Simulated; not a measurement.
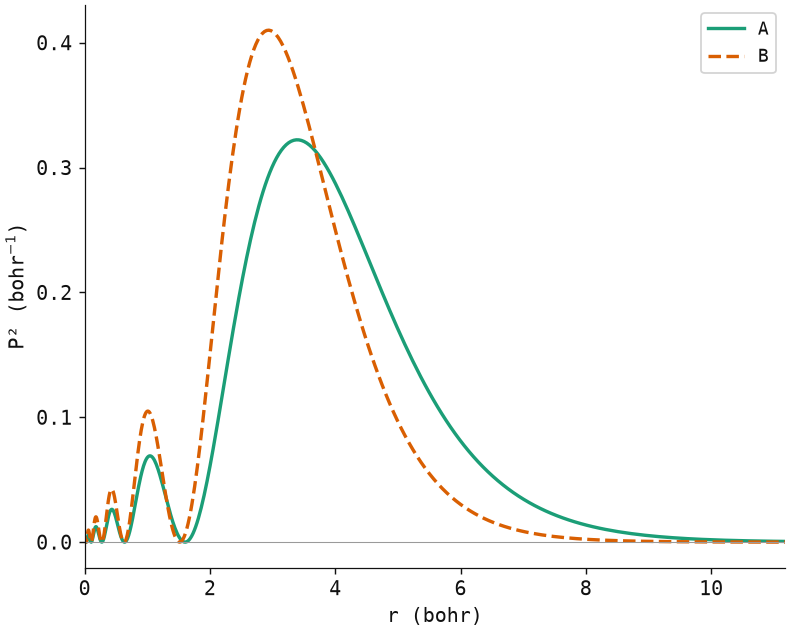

The neutral gadolinium atom was computed in two configurations: [Xe] 4f5 5d1 6s2 6p2 (open shells shared over both j by 2j + 1); [Xe] 4f7 5d1 6s2 (open shells shared over both j by 2j + 1). The calculation used the in-house radial solver at this level: Dirac Kohn-Sham, PBE, spin-unpolarised, spherical densities, finite nucleus.

The plot shows P² of the 6s orbital in both runs (large components where relativistic).

Assign A and B.

A is [Xe] 4f7 5d1 6s2 (open shells shared over both j by 2j + 1) (⟨r⟩ = 3.99 bohr, eigenvalue −4.13 eV); B is [Xe] 4f5 5d1 6s2 6p2 (open shells shared over both j by 2j + 1) (⟨r⟩ = 3.33 bohr, eigenvalue −7.39 eV). The orbital is smaller where the other electrons screen the nucleus less.

Run times: of two timed runs behind this, the shorter needed 0.21 s of wall time and the longer 0.22 s, on one thread (processor not recorded).
